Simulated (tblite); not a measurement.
**Geometry relaxation of C$_{5}$H$_{6}$S**

- system: C$_{5}$H$_{6}$S (3-methylthiophene), SMILES Cc1ccsc1
- method: GFN2-xTB geometry optimisation, gas phase (tblite 0.8.0)

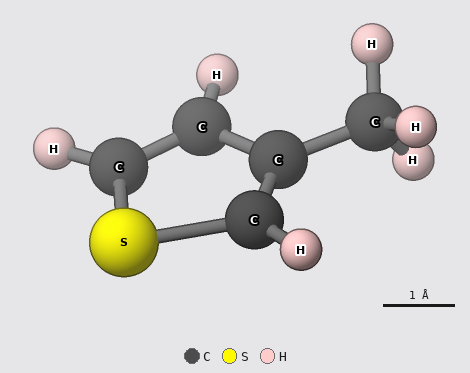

Figure 1. The starting structure (ball-and-stick view, seen at a tilt). Bond lengths as drawn: C–C 1.33 to 1.47 Å, C–H 1.06 to 1.14 Å and C–S 1.76 to 1.87 Å.

Input:
```
{"job": {"xc": "GFN2-xTB", "basis": "xTB", "kind": "relax"}, "charge": 0, "multiplicity": 1}
C     -1.657900    -0.215600     0.049700
C     -0.236400     0.150600    -0.057600
C      0.781600    -0.840100     0.021400
C      2.019700    -0.365700    -0.094500
S      2.062200     1.395500    -0.141600
C      0.194900     1.410500    -0.121400
H     -2.255200     0.658700     0.464500
H     -2.072700    -0.481600    -0.893900
H     -1.788800    -1.074100     0.766300
H      0.478500    -1.909900     0.099500
H      2.893300    -1.021800    -0.058600
H     -0.414400     2.290800    -0.138000
```

The first line tells a small driver script what to run in tblite; the rest is the geometry in Å.

Command:
```bash
OMP_NUM_THREADS=1 python <driver script> task.json out
```

The program's output:
```
step      E/eV     max force
  0    -461.82495    2.492
  1    -462.06129    1.390
  2    -462.14418    1.048
  3    -462.18329    0.786
  4    -462.22824    0.463
  5    -462.24541    0.438
  6    -462.26819    0.303
  7    -462.27580    0.306
  8    -462.28083    0.178
  9    -462.28304    0.132
 10    -462.28459    0.102
 11    -462.28557    0.077
 12    -462.28618    0.057
 13    -462.28655    0.044
 14    -462.28687    0.050
 15    -462.28718    0.048
 16    -462.28747    0.045
 17    -462.28771    0.036
 18    -462.28797    0.048
 19    -462.28827    0.052
 20    -462.28858    0.048
 21    -462.28883    0.041
 22    -462.28898    0.027
 23    -462.28907    0.024
 24    -462.28913    0.019
 25    -462.28916    0.016
 26    -462.28920    0.016
 27    -462.28923    0.018
 28    -462.28928    0.018
 29    -462.28931    0.017
 30    -462.28934    0.017
 31    -462.28937    0.017
 32    -462.28942    0.020
 33    -462.28949    0.031
 34    -462.28960    0.032
 35    -462.28974    0.030
 36    -462.28992    0.040
 37    -462.29015    0.043
 38    -462.29044    0.042
 39    -462.29072    0.038
 40    -462.29095    0.036
 41    -462.29114    0.044
 42    -462.29136    0.046
 43    -462.29162    0.048
 44    -462.29186    0.043
 45    -462.29195    0.056
 46    -462.29218    0.051
 47    -462.29234    0.043
 48    -462.29282    0.039
 49    -462.29296    0.039
 50    -462.29324    0.047
 51    -462.29345    0.045
 52    -462.29369    0.043
 53    -462.29391    0.041
 54    -462.29408    0.031
 55    -462.29422    0.029
 56    -462.29433    0.034
 57    -462.29452    0.041
 58    -462.29466    0.034
 59    -462.29477    0.027
 60    -462.29482    0.018
 61    -462.29485    0.019
 62    -462.29488    0.005
 63    -462.29488    0.004
 64    -462.29489    0.006
 65    -462.29489    0.007
 66    -462.29490    0.007
 67    -462.29490    0.006
 68    -462.29491    0.003
```

Trajectory as extended XYZ (Å, eV, eV/Å), 12 frames, from step=0 to step=68:
```
12
Properties=species:S:1:pos:R:3:forces:R:3 step=0 energy=-461.82495
C    -1.6579   -0.2156    0.0497   -1.2750   0.3610   1.8810
C    -0.2364    0.1506   -0.0576   -0.1230  -0.4110   0.4640
C     0.7816   -0.8401    0.0214   -1.2480  -1.2420  -0.3050
C     2.0197   -0.3657   -0.0945    1.0100   0.2570   0.3000
S     2.0622    1.3955   -0.1416   -2.1040  -0.6780  -0.1510
C     0.1949    1.4105   -0.1214    2.4850   0.1860  -0.0390
H    -2.2552    0.6587    0.4645    0.6020  -1.0120  -0.5170
H    -2.0727   -0.4816   -0.8939   -0.3120  -0.2640  -0.6740
H    -1.7888   -1.0741    0.7663    0.0950   0.7710  -0.7300
H     0.4785   -1.9099    0.0995    0.5820   0.9840  -0.0990
H     2.8933   -1.0218   -0.0586   -0.1610   0.8650  -0.0730
H    -0.4144    2.2908   -0.1380    0.4490   0.1840  -0.0580
12
Properties=species:S:1:pos:R:3:forces:R:3 step=6 energy=-462.26819
C    -1.7038   -0.2051    0.0753   -0.2420  -0.0590   0.1240
C    -0.2647    0.1245   -0.0077    0.1540   0.0610  -0.1640
C     0.7400   -0.8674   -0.0054    0.1920  -0.1310   0.1950
C     1.9912   -0.3589   -0.0598    0.1050   0.0190  -0.1260
S     1.9828    1.3568   -0.1729    0.0030  -0.0010   0.0120
C     0.2635    1.3668   -0.1093    0.0860   0.1040   0.0050
H    -2.2719    0.6381    0.4562   -0.0870   0.0100  -0.0420
H    -2.0909   -0.4905   -0.9007   -0.0600   0.0190  -0.0460
H    -1.8155   -1.0504    0.7469   -0.2050  -0.0790   0.0640
H     0.5258   -1.9117    0.0864   -0.0110  -0.2220  -0.0330
H     2.9172   -0.8941   -0.0675    0.1070   0.0200   0.0050
H    -0.2687    2.2892   -0.1458   -0.0430   0.2590   0.0060
12
Properties=species:S:1:pos:R:3:forces:R:3 step=12 energy=-462.28618
C    -1.7141   -0.2095    0.0808   -0.0530   0.0010   0.0220
C    -0.2617    0.1206   -0.0088   -0.0090  -0.0370   0.0340
C     0.7509   -0.8764    0.0108    0.0340   0.0030  -0.0260
C     2.0013   -0.3627   -0.0714    0.0130   0.0320   0.0070
S     1.9825    1.3544   -0.1764    0.0470   0.0050  -0.0130
C     0.2635    1.3698   -0.1089    0.0070  -0.0340   0.0110
H    -2.2883    0.6369    0.4488    0.0160   0.0220  -0.0120
H    -2.1037   -0.4872   -0.8984    0.0070  -0.0070  -0.0210
H    -1.8571   -1.0541    0.7524   -0.0340   0.0170  -0.0050
H     0.5375   -1.9291    0.0805    0.0190   0.0230   0.0100
H     2.9424   -0.8764   -0.0689   -0.0220  -0.0040  -0.0130
H    -0.2485    2.3110   -0.1447   -0.0250  -0.0220   0.0070
12
Properties=species:S:1:pos:R:3:forces:R:3 step=18 energy=-462.28797
C    -1.7188   -0.2085    0.0819    0.0190   0.0110   0.0010
C    -0.2609    0.1141   -0.0013   -0.0060  -0.0140   0.0060
C     0.7580   -0.8763    0.0103   -0.0120  -0.0160   0.0160
C     2.0066   -0.3578   -0.0736   -0.0150  -0.0210  -0.0070
S     1.9840    1.3585   -0.1808   -0.0090  -0.0250   0.0040
C     0.2649    1.3635   -0.1037   -0.0360  -0.0110   0.0040
H    -2.2863    0.6471    0.4419    0.0260  -0.0120  -0.0270
H    -2.1018   -0.4867   -0.9012    0.0180   0.0130   0.0160
H    -1.8809   -1.0498    0.7546    0.0150   0.0430  -0.0150
H     0.5503   -1.9292    0.0835    0.0190  -0.0090   0.0050
H     2.9441   -0.8777   -0.0757    0.0030   0.0220  -0.0150
H    -0.2543    2.3000   -0.1400   -0.0200   0.0180   0.0110
12
Properties=species:S:1:pos:R:3:forces:R:3 step=24 energy=-462.28913
C    -1.7184   -0.2049    0.0808    0.0050  -0.0020  -0.0050
C    -0.2599    0.1066    0.0059    0.0010   0.0080  -0.0100
C     0.7605   -0.8824    0.0148   -0.0050   0.0030   0.0010
C     2.0062   -0.3585   -0.0772    0.0030  -0.0020  -0.0020
S     1.9785    1.3571   -0.1829   -0.0070   0.0130   0.0040
C     0.2595    1.3584   -0.0979    0.0080   0.0010   0.0020
H    -2.2784    0.6592    0.4289   -0.0060   0.0070  -0.0090
H    -2.0943   -0.4840   -0.9040    0.0000  -0.0080   0.0000
H    -1.8938   -1.0381    0.7574    0.0000  -0.0050   0.0120
H     0.5638   -1.9371    0.0889   -0.0170  -0.0010   0.0040
H     2.9466   -0.8719   -0.0871    0.0120   0.0010  -0.0070
H    -0.2656    2.2929   -0.1315    0.0070  -0.0150   0.0090
12
Properties=species:S:1:pos:R:3:forces:R:3 step=30 energy=-462.28934
C    -1.7181   -0.2047    0.0799   -0.0010  -0.0010  -0.0030
C    -0.2593    0.1055    0.0053    0.0020   0.0060   0.0090
C     0.7612   -0.8832    0.0149   -0.0020   0.0000  -0.0070
C     2.0070   -0.3590   -0.0787   -0.0020   0.0000   0.0010
S     1.9781    1.3574   -0.1814    0.0020  -0.0020  -0.0010
C     0.2600    1.3571   -0.0959    0.0010   0.0090   0.0020
H    -2.2783    0.6623    0.4207   -0.0020   0.0020  -0.0020
H    -2.0928   -0.4885   -0.9039    0.0010  -0.0170  -0.0040
H    -1.8954   -1.0339    0.7614   -0.0010   0.0030   0.0060
H     0.5593   -1.9368    0.0917    0.0090  -0.0040  -0.0050
H     2.9498   -0.8688   -0.0926   -0.0080  -0.0060   0.0010
H    -0.2667    2.2900   -0.1254    0.0010   0.0120   0.0020
12
Properties=species:S:1:pos:R:3:forces:R:3 step=37 energy=-462.29015
C    -1.7178   -0.2060    0.0753   -0.0140   0.0020   0.0300
C    -0.2597    0.1101    0.0089   -0.0020  -0.0370  -0.0040
C     0.7582   -0.8820    0.0080    0.0290   0.0020   0.0110
C     2.0051   -0.3602   -0.0862    0.0040   0.0170  -0.0070
S     1.9796    1.3581   -0.1754    0.0090  -0.0250   0.0110
C     0.2619    1.3620   -0.0797   -0.0160  -0.0280  -0.0090
H    -2.2842    0.6728    0.3744   -0.0180  -0.0160  -0.0320
H    -2.0781   -0.5398   -0.8993    0.0190   0.0300   0.0240
H    -1.9024   -1.0064    0.7899    0.0170   0.0190   0.0050
H     0.5569   -1.9365    0.0875   -0.0010   0.0280  -0.0320
H     2.9471   -0.8721   -0.1116   -0.0250   0.0040   0.0100
H    -0.2619    2.2971   -0.0958    0.0000   0.0040  -0.0070
12
Properties=species:S:1:pos:R:3:forces:R:3 step=43 energy=-462.29162
C    -1.7172   -0.2073    0.0754   -0.0050   0.0020  -0.0080
C    -0.2599    0.1129    0.0168   -0.0180   0.0270  -0.0110
C     0.7570   -0.8795   -0.0030   -0.0330   0.0050   0.0000
C     2.0030   -0.3590   -0.0990    0.0010  -0.0220   0.0100
S     1.9821    1.3581   -0.1601   -0.0080   0.0300   0.0070
C     0.2634    1.3650   -0.0566    0.0080   0.0050   0.0070
H    -2.3041    0.6834    0.2843    0.0180   0.0060   0.0160
H    -2.0464   -0.6176   -0.8799    0.0060  -0.0120   0.0110
H    -1.9106   -0.9520    0.8454   -0.0070   0.0120   0.0080
H     0.5523   -1.9330    0.0614   -0.0010  -0.0230  -0.0290
H     2.9383   -0.8786   -0.1378    0.0470  -0.0010   0.0070
H    -0.2532    2.3049   -0.0509   -0.0070  -0.0300  -0.0180
12
Properties=species:S:1:pos:R:3:forces:R:3 step=49 energy=-462.29296
C    -1.7176   -0.2060    0.0764    0.0150  -0.0080  -0.0050
C    -0.2610    0.1161    0.0179    0.0180  -0.0080   0.0050
C     0.7539   -0.8788   -0.0152    0.0090  -0.0140  -0.0240
C     2.0025   -0.3620   -0.1025   -0.0020   0.0170   0.0010
S     1.9844    1.3573   -0.1417   -0.0140   0.0220   0.0180
C     0.2656    1.3669   -0.0383   -0.0020   0.0020  -0.0120
H    -2.3123    0.6919    0.2240    0.0240   0.0030  -0.0110
H    -2.0234   -0.6804   -0.8564   -0.0360   0.0030   0.0150
H    -1.9194   -0.9014    0.8894   -0.0020   0.0010   0.0060
H     0.5453   -1.9329    0.0219   -0.0020  -0.0210  -0.0010
H     2.9413   -0.8777   -0.1495   -0.0170  -0.0010   0.0110
H    -0.2546    2.3042   -0.0299    0.0090   0.0030  -0.0020
12
Properties=species:S:1:pos:R:3:forces:R:3 step=55 energy=-462.29422
C    -1.7165   -0.2072    0.0773   -0.0170   0.0000  -0.0090
C    -0.2602    0.1114    0.0129    0.0030  -0.0010  -0.0130
C     0.7555   -0.8817   -0.0318    0.0050   0.0000  -0.0030
C     2.0030   -0.3594   -0.1046    0.0020  -0.0030   0.0070
S     1.9817    1.3610   -0.1185    0.0150  -0.0240  -0.0050
C     0.2632    1.3643   -0.0287    0.0080   0.0010  -0.0030
H    -2.3019    0.7032    0.1779   -0.0140  -0.0150   0.0010
H    -2.0246   -0.7247   -0.8315   -0.0130   0.0080   0.0170
H    -1.9274   -0.8607    0.9234    0.0110   0.0230  -0.0110
H     0.5455   -1.9367   -0.0118    0.0200   0.0070   0.0010
H     2.9419   -0.8747   -0.1509   -0.0040   0.0080   0.0040
H    -0.2552    2.3024   -0.0176   -0.0150  -0.0040   0.0140
12
Properties=species:S:1:pos:R:3:forces:R:3 step=61 energy=-462.29485
C    -1.7176   -0.2054    0.0753   -0.0120  -0.0020  -0.0010
C    -0.2602    0.1102    0.0039   -0.0070  -0.0010  -0.0020
C     0.7557   -0.8826   -0.0500    0.0000   0.0030  -0.0010
C     2.0036   -0.3596   -0.1065    0.0020   0.0020  -0.0060
S     1.9838    1.3600   -0.0970   -0.0020   0.0050  -0.0040
C     0.2647    1.3631   -0.0163   -0.0060  -0.0040   0.0020
H    -2.3073    0.7072    0.1161    0.0110  -0.0120   0.0030
H    -2.0230   -0.7810   -0.7983    0.0070   0.0030   0.0110
H    -1.9307   -0.8021    0.9623    0.0010   0.0110  -0.0160
H     0.5502   -1.9383   -0.0479   -0.0030  -0.0030   0.0050
H     2.9427   -0.8734   -0.1558    0.0050  -0.0040   0.0030
H    -0.2572    2.2991    0.0103    0.0050   0.0020   0.0060
12
Properties=species:S:1:pos:R:3:forces:R:3 step=68 energy=-462.29491
C    -1.7177   -0.2056    0.0745   -0.0010   0.0000   0.0010
C    -0.2604    0.1102    0.0046    0.0000   0.0000   0.0010
C     0.7557   -0.8825   -0.0505   -0.0010  -0.0010   0.0010
C     2.0036   -0.3595   -0.1090    0.0010   0.0000   0.0010
S     1.9834    1.3603   -0.0990    0.0000   0.0000  -0.0010
C     0.2644    1.3631   -0.0146    0.0000   0.0000   0.0000
H    -2.3071    0.7068    0.1116    0.0010  -0.0010  -0.0020
H    -2.0203   -0.7844   -0.7976    0.0000   0.0010   0.0030
H    -1.9328   -0.7988    0.9627    0.0010  -0.0010  -0.0030
H     0.5496   -1.9382   -0.0453    0.0000   0.0010  -0.0010
H     2.9427   -0.8737   -0.1573    0.0000   0.0000  -0.0010
H    -0.2563    2.2996    0.0159    0.0000   0.0000   0.0000
```

Results in brief:

```tsv
quantity	value
outcome	converged
total energy	−462.2949 eV
hardware	1 CPU thread, shared host
wall time	0.64 s
peak memory	0.18 GiB
```

Hardware: one thread of Intel Xeon Platinum 8488C. The machine was shared with other jobs.
